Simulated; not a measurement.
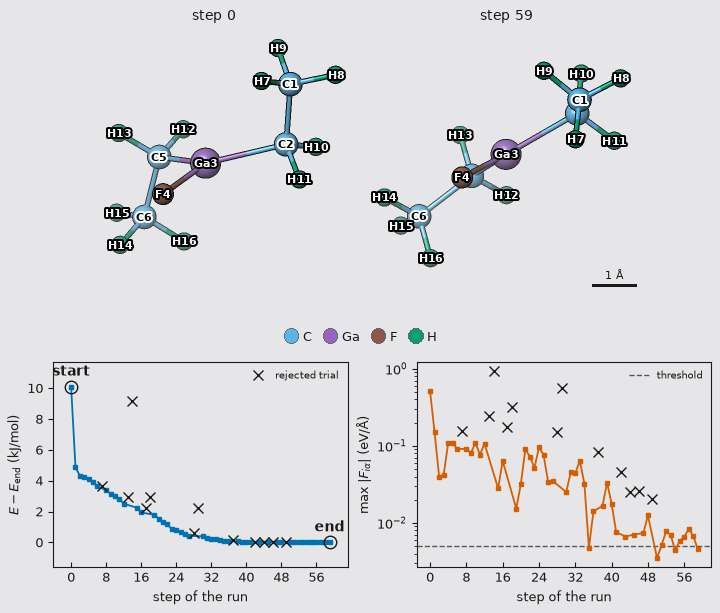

First and last geometry of a relaxation of C$_{4}$H$_{10}$FGa, with the history of the run. The picture is a ball-and-stick view, seen from a free direction.

The start comes from PBE-D4/def2-SVP.

Level of theory: RKS PBE0-D4/def2-TZVP.

Input
```yaml
crystal:
  periodic: [false, false, false]
  atoms:
    - {symbol: C, position_ang: [-1.546467, 2.176194, -1.018000]}
    - {symbol: C, position_ang: [-1.356338, 0.654773, -1.144619]}
    - {symbol: Ga, position_ang: [0.363820, 0.034594, -0.377192]}
    - {symbol: F, position_ang: [1.711285, 0.188742, -1.551698]}
    - {symbol: C, position_ang: [0.996271, -0.712980, 1.346840]}
    - {symbol: C, position_ang: [1.436943, -2.182115, 1.229367]}
    - {symbol: H, position_ang: [-0.733028, 2.738549, -1.522047]}
    - {symbol: H, position_ang: [-2.502502, 2.508926, -1.476537]}
    - {symbol: H, position_ang: [-1.567699, 2.509080, 0.041357]}
    - {symbol: H, position_ang: [-2.188901, 0.110382, -0.650130]}
    - {symbol: H, position_ang: [-1.354563, 0.347512, -2.211850]}
    - {symbol: H, position_ang: [0.202101, -0.591287, 2.113674]}
    - {symbol: H, position_ang: [1.850093, -0.074668, 1.663187]}
    - {symbol: H, position_ang: [2.236715, -2.313287, 0.471151]}
    - {symbol: H, position_ang: [1.833116, -2.569687, 2.192635]}
    - {symbol: H, position_ang: [0.596255, -2.847226, 0.937861]}
basis:
  gaussian: {orbitals: def2-TZVP}
hamiltonian: {xc: pbe0, dispersion: d4}
relax: {f_tol: 0.005, max_steps: 150}
```

Command:
```bash
dft run in.yaml --threads 4 --pin off --events-out ev --progress --plain --max-ram 11315MiB
```

> Did the run converge, and what did it change?

It converged. The largest move after the best rigid fit is that of H10, 1.79 Å. By element the largest moves are H 1.79 Å, C 0.79 Å, F 0.51 Å, Ga 0.44 Å. Some distances before and after: C1–H7 1.110 → 1.092 Å, C2–Ga3 1.983 → 1.967 Å, Ga3–F4 1.794 → 1.778 Å, C2–H10 1.111 → 1.096 Å. Among other motions, groups turn about C2–Ga3 by about 75°, Ga3–C5 by about 60°. After 47 accepted moves (59 points after the start) the energy has fallen by 10.1 kJ/mol. The largest force component goes from 0.51 to 0.0045 eV/Å. The line search rejected the trial steps at points 7, 13, 14, 17, 18, 28, 29, 37 and more of the run, counted from 0. The forces were under the threshold at step 35 (counted from 0), but the run went on from there.
